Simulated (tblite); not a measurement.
**Geometry relaxation of C2H5P2 (charge −1) (part 1 of 2)**

System: C2H5P2, charge −1, SMILES C=C[P-]P.
Method: GFN2-xTB, R-SCC (tblite 0.8.0).

The geometry comes from this level: GFN2-xTB.

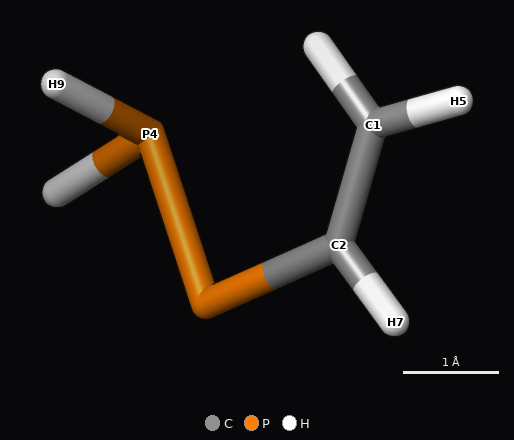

The structure as given in the input (stick view, seen at a tilt; atoms are numbered from 1 in the order of the input). Bond lengths as drawn: C–C 1.34 Å, C–H 1.08 to 1.09 Å, C–P 1.77 Å, H–P 1.39 to 1.41 Å and P–P 2.12 Å.

Input (xtb_job.py)
```python
import json
import numpy as np
from tblite.interface import Calculator
from tblite.interface import symbols_to_numbers
from scipy.optimize import minimize

symbols = list(map(str, np.loadtxt("input.xyz", skiprows=2, usecols=0, dtype=str, ndmin=1)))
numbers = np.array(symbols_to_numbers(symbols))
positions = np.loadtxt("input.xyz", skiprows=2, usecols=(1, 2, 3), ndmin=2) / 0.52917721

tb = Calculator("GFN2-xTB", numbers, positions, charge=-1, uhf=0)
tb.set("verbosity", 0)
tb.set("accuracy", 0.01)
last, frames, energies, grads = [None], [], [], []

def fun(x):
    tb.update(x.reshape(-1, 3))
    last[0] = tb.singlepoint(last[0])
    return float(last[0].get('energy')), last[0].get('gradient').ravel()

def show(x):
    e, g = fun(x)
    frames.append(x.reshape(-1, 3).tolist())
    energies.append(e)
    grads.append(g.reshape(-1, 3).tolist())
    print(f"{len(energies) - 1:4d} {e:16.9f} {np.abs(g).max():12.3e} {np.linalg.norm(g):12.3e}")

print("step      energy/Eh       max grad     grad norm")
show(positions.ravel())
opt = minimize(fun, positions.ravel(), jac=True, method="BFGS", callback=show, options={"gtol": 3e-05, "maxiter": 500})
print("converged:", opt.success, "-", opt.message)
fun(opt.x)
sp = last[0]
final = opt.x.reshape(-1, 3)
print("final geometry (angstrom)")
for s, p in zip(symbols, final * 0.529177210903):
    print(f"{s:<2} {p[0]:12.6f} {p[1]:12.6f} {p[2]:12.6f}")
print(f"Energy: {sp.get('energy') * 2625.4996:.8f} kJ/mol")
eps = np.atleast_2d(sp.get("orbital-energies")) * 27.211386
occ = np.atleast_2d(sp.get("orbital-occupations"))
filled = occ.sum(axis=0) if eps.shape[0] == 1 else occ[0]
homo = np.nonzero(filled > 0.5)[0].max()
print("  MO   occupation   energy/eV")
for i in range(max(0, homo - 4), min(eps.shape[1], homo + 5)):
    print(f"{i + 1:4d} {filled[i]:10.4f} {eps[0, i]:12.4f}")
mu = sp.get("dipole") * 2.541746
print(f"dipole: {np.linalg.norm(mu):.4f} D, components " + " ".join(f"{c:.4f}" for c in mu))
q = sp.get("charges")
print("Charges:", " ".join(f"{s}{i + 1}={c:+.4f}" for i, (s, c) in enumerate(zip(symbols, q))))
out = {k: np.asarray(sp.get(k)).tolist() for k in ("energy", "gradient", "charges", "dipole", "orbital-energies", "orbital-occupations")}
out.update(symbols=symbols, positions=(positions * 0.529177210903).tolist(), final=final.tolist(), frames=frames, step_energies=energies, grads=grads, success=bool(opt.success))
json.dump(out, open("results.json", "w"))
```

File input.xyz
```
9

C     -0.093960     1.157880    -0.959810
C      1.006580     0.588150    -0.456070
P      1.148590    -0.743430     0.701430
P     -0.856080    -1.437690     0.638570
H     -0.046830     1.966840    -1.677990
H     -1.078140     0.800830    -0.684790
H      1.981370     0.990060    -0.729640
H     -0.598060    -2.536620     1.441730
H     -1.463470    -0.786020     1.726560
```

Hardware: 1 thread of Intel Xeon @ 2.50GHz (Skylake/Cascade Lake), 189 GiB of memory available, shared host.

Launched with:
```bash
python xtb_job.py
```

Output
```
step      energy/Eh       max grad     grad norm
   0    -12.037012387    3.922e-04    6.705e-04
   1    -12.037012661    1.592e-04    3.786e-04
   2    -12.037012852    1.826e-04    3.577e-04
   3    -12.037013138    1.643e-04    3.238e-04
   4    -12.037013330    1.099e-04    2.821e-04
   5    -12.037013417    9.898e-05    2.181e-04
   6    -12.037013494    7.218e-05    1.537e-04
   7    -12.037013528    6.681e-05    1.400e-04
   8    -12.037013563    6.878e-05    1.490e-04
   9    -12.037013611    9.681e-05    1.831e-04
  10    -12.037013687    1.090e-04    2.322e-04
  11    -12.037013801    1.222e-04    2.767e-04
  12    -12.037013932    1.389e-04    2.891e-04
  13    -12.037014074    1.222e-04    2.959e-04
  14    -12.037014261    1.406e-04    3.498e-04
  15    -12.037014539    1.501e-04    4.512e-04
  16    -12.037014937    1.905e-04    5.225e-04
  17    -12.037015337    2.028e-04    4.487e-04
  18    -12.037015580    1.458e-04    2.806e-04
  19    -12.037015685    7.456e-05    2.010e-04
  20    -12.037015749    9.144e-05    1.941e-04
  21    -12.037015817    1.011e-04    1.950e-04
  22    -12.037015883    9.657e-05    1.794e-04
  23    -12.037015936    5.979e-05    1.585e-04
  24    -12.037015978    5.705e-05    1.534e-04
  25    -12.037016022    7.023e-05    1.643e-04
  26    -12.037016076    8.516e-05    1.821e-04
  27    -12.037016140    7.847e-05    1.889e-04
  28    -12.037016199    6.755e-05    1.672e-04
  29    -12.037016239    4.432e-05    1.261e-04
  30    -12.037016262    4.821e-05    9.737e-05
  31    -12.037016277    4.183e-05    9.260e-05
  32    -12.037016295    4.587e-05    1.064e-04
  33    -12.037016320    5.317e-05    1.336e-04
  34    -12.037016358    5.827e-05    1.602e-04
  35    -12.037016405    8.188e-05    1.600e-04
  36    -12.037016442    6.286e-05    1.189e-04
  37    -12.037016461    2.903e-05    7.200e-05
converged: True - Optimization terminated successfully.
final geometry (angstrom)
C     -0.092682     1.161661    -0.965208
C      1.004861     0.591185    -0.455130
P      1.143551    -0.738313     0.705270
P     -0.860471    -1.433674     0.646408
H     -0.039995     1.967175    -1.686978
H     -1.078761     0.806714    -0.695329
H      1.981665     0.988678    -0.728645
H     -0.597213    -2.544469     1.431563
H     -1.460955    -0.798957     1.748039
Energy: -31603.18190299 kJ/mol
  MO   occupation   energy/eV
   8     2.0000      -7.3387
   9     2.0000      -6.5353
  10     2.0000      -6.3782
  11     2.0000      -5.3326
  12     2.0000      -3.8777
  13     0.0000      -1.2275
  14     0.0000      -0.9190
  15     0.0000      -0.2568
  16     0.0000       1.2417
dipole: 4.4004 D, components -1.8792 3.5235 -1.8487
Charges: C1=-0.1134 C2=+0.0271 P3=-0.5213 P4=-0.3955 H5=-0.0338 H6=+0.0113 H7=-0.0296 H8=+0.0345 H9=+0.0206
```

Trajectory as extended XYZ (Å, eV, eV/Å), 38 frames, from step=0 to step=37
```
9
Properties=species:S:1:pos:R:3:forces:R:3 step=0 energy=-327.54379
C    -0.0940    1.1579   -0.9598   -0.0202   0.0075   0.0008
C     1.0066    0.5881   -0.4561    0.0134   0.0001   0.0152
P     1.1486   -0.7434    0.7014   -0.0049  -0.0008  -0.0040
P    -0.8561   -1.4377    0.6386    0.0047   0.0005   0.0081
H    -0.0468    1.9668   -1.6780    0.0007  -0.0002  -0.0030
H    -1.0781    0.8008   -0.6848    0.0021   0.0008  -0.0086
H     1.9814    0.9901   -0.7296    0.0058  -0.0041  -0.0058
H    -0.5981   -2.5366    1.4417   -0.0010  -0.0018  -0.0025
H    -1.4635   -0.7860    1.7266   -0.0006  -0.0019  -0.0002
9
Properties=species:S:1:pos:R:3:forces:R:3 step=1 energy=-327.54380
C    -0.0942    1.1580   -0.9598    0.0017   0.0014   0.0063
C     1.0067    0.5881   -0.4559   -0.0040   0.0082   0.0063
P     1.1485   -0.7434    0.7014   -0.0022  -0.0016  -0.0021
P    -0.8560   -1.4377    0.6387    0.0028   0.0005   0.0059
H    -0.0468    1.9668   -1.6780    0.0003   0.0000  -0.0032
H    -1.0781    0.8008   -0.6849   -0.0032  -0.0008  -0.0069
H     1.9814    0.9900   -0.7297    0.0060  -0.0037  -0.0053
H    -0.5981   -2.5366    1.4417   -0.0006  -0.0024  -0.0017
H    -1.4635   -0.7860    1.7266   -0.0007  -0.0016   0.0006
9
Properties=species:S:1:pos:R:3:forces:R:3 step=2 energy=-327.54381
C    -0.0942    1.1580   -0.9597    0.0069   0.0022   0.0051
C     1.0067    0.5883   -0.4558   -0.0054   0.0094   0.0031
P     1.1485   -0.7435    0.7013    0.0002  -0.0014  -0.0008
P    -0.8560   -1.4377    0.6388    0.0007   0.0003   0.0032
H    -0.0468    1.9668   -1.6781    0.0001  -0.0011  -0.0019
H    -1.0781    0.8008   -0.6850   -0.0047  -0.0013  -0.0057
H     1.9815    0.9899   -0.7298    0.0033  -0.0040  -0.0039
H    -0.5981   -2.5367    1.4417   -0.0002  -0.0030  -0.0008
H    -1.4635   -0.7861    1.7266   -0.0009  -0.0012   0.0018
9
Properties=species:S:1:pos:R:3:forces:R:3 step=3 energy=-327.54381
C    -0.0943    1.1582   -0.9595    0.0084   0.0038   0.0024
C     1.0067    0.5886   -0.4555   -0.0037   0.0078  -0.0003
P     1.1484   -0.7435    0.7013    0.0038  -0.0002   0.0008
P    -0.8559   -1.4377    0.6390   -0.0025   0.0000  -0.0011
H    -0.0468    1.9668   -1.6782    0.0001  -0.0020  -0.0005
H    -1.0783    0.8008   -0.6853   -0.0042  -0.0011  -0.0042
H     1.9817    0.9898   -0.7300   -0.0012  -0.0040  -0.0015
H    -0.5981   -2.5368    1.4416    0.0004  -0.0035   0.0005
H    -1.4635   -0.7861    1.7266   -0.0012  -0.0007   0.0039
9
Properties=species:S:1:pos:R:3:forces:R:3 step=4 energy=-327.54382
C    -0.0943    1.1584   -0.9593    0.0051   0.0040   0.0002
C     1.0067    0.5889   -0.4551   -0.0009   0.0031  -0.0019
P     1.1484   -0.7436    0.7012    0.0056   0.0015   0.0016
P    -0.8558   -1.4376    0.6392   -0.0044  -0.0005  -0.0040
H    -0.0468    1.9668   -1.6783    0.0003  -0.0015  -0.0001
H    -1.0784    0.8008   -0.6856   -0.0011  -0.0001  -0.0029
H     1.9819    0.9896   -0.7302   -0.0043  -0.0030   0.0006
H    -0.5981   -2.5370    1.4416    0.0008  -0.0032   0.0011
H    -1.4636   -0.7862    1.7267   -0.0011  -0.0005   0.0053
9
Properties=species:S:1:pos:R:3:forces:R:3 step=5 energy=-327.54382
C    -0.0943    1.1585   -0.9592    0.0016   0.0031  -0.0003
C     1.0067    0.5891   -0.4550    0.0000  -0.0003  -0.0014
P     1.1484   -0.7436    0.7012    0.0043   0.0022   0.0014
P    -0.8558   -1.4376    0.6392   -0.0036  -0.0006  -0.0034
H    -0.0468    1.9667   -1.6784    0.0006  -0.0004  -0.0007
H    -1.0785    0.8007   -0.6858    0.0011   0.0008  -0.0024
H     1.9819    0.9894   -0.7303   -0.0039  -0.0016   0.0010
H    -0.5981   -2.5371    1.4415    0.0006  -0.0023   0.0006
H    -1.4636   -0.7863    1.7268   -0.0007  -0.0008   0.0051
9
Properties=species:S:1:pos:R:3:forces:R:3 step=6 energy=-327.54382
C    -0.0942    1.1587   -0.9591   -0.0016   0.0015  -0.0004
C     1.0067    0.5893   -0.4549    0.0000  -0.0034  -0.0006
P     1.1486   -0.7435    0.7012    0.0009   0.0020   0.0009
P    -0.8559   -1.4377    0.6392   -0.0013  -0.0005  -0.0006
H    -0.0468    1.9667   -1.6784    0.0010   0.0010  -0.0015
H    -1.0785    0.8007   -0.6861    0.0026   0.0014  -0.0018
H     1.9819    0.9893   -0.7304   -0.0020   0.0002   0.0009
H    -0.5981   -2.5372    1.4415    0.0003  -0.0008  -0.0006
H    -1.4637   -0.7863    1.7270    0.0000  -0.0015   0.0037
9
Properties=species:S:1:pos:R:3:forces:R:3 step=7 energy=-327.54382
C    -0.0942    1.1588   -0.9591   -0.0017   0.0007  -0.0005
C     1.0067    0.5893   -0.4549   -0.0005  -0.0034  -0.0004
P     1.1486   -0.7435    0.7012   -0.0015   0.0012   0.0007
P    -0.8560   -1.4377    0.6392    0.0004  -0.0001   0.0016
H    -0.0467    1.9667   -1.6785    0.0013   0.0014  -0.0017
H    -1.0785    0.8008   -0.6862    0.0021   0.0014  -0.0014
H     1.9819    0.9892   -0.7304   -0.0006   0.0010   0.0006
H    -0.5981   -2.5372    1.4415    0.0000  -0.0001  -0.0013
H    -1.4637   -0.7863    1.7271    0.0006  -0.0021   0.0025
9
Properties=species:S:1:pos:R:3:forces:R:3 step=8 energy=-327.54383
C    -0.0942    1.1588   -0.9591   -0.0006   0.0002  -0.0009
C     1.0066    0.5892   -0.4549   -0.0010  -0.0022  -0.0008
P     1.1486   -0.7434    0.7012   -0.0035   0.0001   0.0007
P    -0.8560   -1.4377    0.6392    0.0017   0.0005   0.0034
H    -0.0467    1.9667   -1.6785    0.0015   0.0014  -0.0015
H    -1.0784    0.8008   -0.6863    0.0006   0.0011  -0.0009
H     1.9818    0.9892   -0.7304    0.0004   0.0013   0.0003
H    -0.5981   -2.5373    1.4415   -0.0001   0.0003  -0.0017
H    -1.4637   -0.7864    1.7273    0.0010  -0.0026   0.0014
9
Properties=species:S:1:pos:R:3:forces:R:3 step=9 energy=-327.54383
C    -0.0942    1.1590   -0.9591    0.0011  -0.0004  -0.0016
C     1.0066    0.5892   -0.4550   -0.0011   0.0000  -0.0016
P     1.1487   -0.7434    0.7013   -0.0050  -0.0011   0.0010
P    -0.8560   -1.4377    0.6393    0.0023   0.0012   0.0046
H    -0.0466    1.9668   -1.6786    0.0017   0.0011  -0.0010
H    -1.0784    0.8009   -0.6864   -0.0015   0.0008  -0.0003
H     1.9817    0.9892   -0.7304    0.0012   0.0013   0.0002
H    -0.5981   -2.5374    1.4414   -0.0001   0.0002  -0.0018
H    -1.4637   -0.7865    1.7275    0.0014  -0.0030   0.0004
9
Properties=species:S:1:pos:R:3:forces:R:3 step=10 energy=-327.54383
C    -0.0941    1.1592   -0.9591    0.0028  -0.0013  -0.0027
C     1.0065    0.5891   -0.4550   -0.0009   0.0028  -0.0024
P     1.1486   -0.7433    0.7014   -0.0056  -0.0021   0.0012
P    -0.8561   -1.4377    0.6394    0.0021   0.0021   0.0050
H    -0.0465    1.9668   -1.6788    0.0020   0.0005  -0.0001
H    -1.0783    0.8010   -0.6867   -0.0040   0.0005   0.0005
H     1.9816    0.9891   -0.7304    0.0019   0.0010   0.0002
H    -0.5980   -2.5375    1.4413    0.0001  -0.0004  -0.0015
H    -1.4636   -0.7868    1.7279    0.0016  -0.0032  -0.0002
9
Properties=species:S:1:pos:R:3:forces:R:3 step=11 energy=-327.54383
C    -0.0941    1.1595   -0.9592    0.0036  -0.0027  -0.0043
C     1.0063    0.5890   -0.4551   -0.0001   0.0058  -0.0028
P     1.1484   -0.7431    0.7016   -0.0048  -0.0022   0.0011
P    -0.8561   -1.4376    0.6397    0.0005   0.0027   0.0038
H    -0.0462    1.9670   -1.6791    0.0023  -0.0002   0.0011
H    -1.0783    0.8012   -0.6872   -0.0063   0.0005   0.0014
H     1.9815    0.9891   -0.7303    0.0027   0.0004   0.0004
H    -0.5980   -2.5378    1.4411    0.0006  -0.0014  -0.0007
H    -1.4636   -0.7873    1.7285    0.0015  -0.0030   0.0000
9
Properties=species:S:1:pos:R:3:forces:R:3 step=12 energy=-327.54384
C    -0.0940    1.1599   -0.9593    0.0026  -0.0045  -0.0056
C     1.0062    0.5889   -0.4552    0.0011   0.0071  -0.0020
P     1.1482   -0.7429    0.7018   -0.0024  -0.0009   0.0004
P    -0.8562   -1.4376    0.6401   -0.0022   0.0024   0.0011
H    -0.0458    1.9672   -1.6795    0.0024  -0.0006   0.0020
H    -1.0783    0.8015   -0.6878   -0.0068   0.0012   0.0019
H     1.9814    0.9890   -0.7303    0.0033  -0.0001   0.0007
H    -0.5980   -2.5381    1.4408    0.0011  -0.0025   0.0002
H    -1.4635   -0.7879    1.7293    0.0009  -0.0021   0.0013
9
Properties=species:S:1:pos:R:3:forces:R:3 step=13 energy=-327.54384
C    -0.0939    1.1602   -0.9595    0.0000  -0.0061  -0.0063
C     1.0060    0.5889   -0.4553    0.0021   0.0062   0.0001
P     1.1478   -0.7428    0.7020    0.0007   0.0016  -0.0008
P    -0.8562   -1.4374    0.6406   -0.0048   0.0009  -0.0020
H    -0.0454    1.9673   -1.6799    0.0021  -0.0008   0.0024
H    -1.0783    0.8018   -0.6884   -0.0051   0.0022   0.0018
H     1.9813    0.9889   -0.7303    0.0036  -0.0004   0.0008
H    -0.5979   -2.5385    1.4405    0.0014  -0.0029   0.0006
H    -1.4634   -0.7886    1.7302    0.0000  -0.0009   0.0033
9
Properties=species:S:1:pos:R:3:forces:R:3 step=14 energy=-327.54384
C    -0.0938    1.1605   -0.9599   -0.0034  -0.0072  -0.0062
C     1.0059    0.5891   -0.4554    0.0027   0.0033   0.0032
P     1.1475   -0.7425    0.7023    0.0039   0.0048  -0.0025
P    -0.8564   -1.4373    0.6412   -0.0068  -0.0015  -0.0048
H    -0.0448    1.9675   -1.6803    0.0014  -0.0007   0.0023
H    -1.0785    0.8022   -0.6891   -0.0015   0.0036   0.0012
H     1.9813    0.9888   -0.7303    0.0034  -0.0004   0.0009
H    -0.5978   -2.5389    1.4402    0.0014  -0.0024   0.0004
H    -1.4633   -0.7894    1.7313   -0.0011   0.0006   0.0056
9
Properties=species:S:1:pos:R:3:forces:R:3 step=15 energy=-327.54385
C    -0.0937    1.1608   -0.9605   -0.0065  -0.0077  -0.0052
C     1.0057    0.5893   -0.4556    0.0026  -0.0007   0.0068
P     1.1469   -0.7421    0.7026    0.0063   0.0076  -0.0044
P    -0.8567   -1.4371    0.6419   -0.0076  -0.0046  -0.0066
H    -0.0440    1.9679   -1.6808    0.0000  -0.0005   0.0015
H    -1.0788    0.8028   -0.6901    0.0035   0.0049   0.0002
H     1.9813    0.9887   -0.7302    0.0026  -0.0003   0.0007
H    -0.5976   -2.5397    1.4397    0.0013  -0.0008  -0.0007
H    -1.4631   -0.7906    1.7330   -0.0022   0.0022   0.0077
9
Properties=species:S:1:pos:R:3:forces:R:3 step=16 energy=-327.54386
C    -0.0936    1.1611   -0.9615   -0.0076  -0.0069  -0.0035
C     1.0054    0.5896   -0.4558    0.0017  -0.0045   0.0098
P     1.1462   -0.7414    0.7031    0.0065   0.0085  -0.0056
P    -0.8573   -1.4369    0.6430   -0.0062  -0.0071  -0.0061
H    -0.0428    1.9683   -1.6816   -0.0020  -0.0007   0.0003
H    -1.0792    0.8039   -0.6915    0.0086   0.0056  -0.0008
H     1.9814    0.9885   -0.7300    0.0008   0.0000   0.0005
H    -0.5974   -2.5408    1.4389    0.0009   0.0017  -0.0028
H    -1.4628   -0.7924    1.7356   -0.0028   0.0033   0.0083
9
Properties=species:S:1:pos:R:3:forces:R:3 step=17 energy=-327.54387
C    -0.0935    1.1614   -0.9627   -0.0045  -0.0045  -0.0018
C     1.0051    0.5899   -0.4560    0.0003  -0.0050   0.0097
P     1.1455   -0.7406    0.7035    0.0036   0.0055  -0.0049
P    -0.8580   -1.4367    0.6440   -0.0029  -0.0065  -0.0027
H    -0.0414    1.9688   -1.6825   -0.0039  -0.0013  -0.0010
H    -1.0795    0.8051   -0.6931    0.0104   0.0047  -0.0011
H     1.9815    0.9884   -0.7298   -0.0014   0.0003   0.0003
H    -0.5971   -2.5419    1.4380    0.0006   0.0037  -0.0048
H    -1.4626   -0.7944    1.7385   -0.0023   0.0031   0.0063
```

The tblite run behind this (9 atoms in its input) took 4.8 s of wall time on one thread of Intel Xeon at 2.5 GHz (Skylake/Cascade Lake). The machine was shared, so the time is rough.
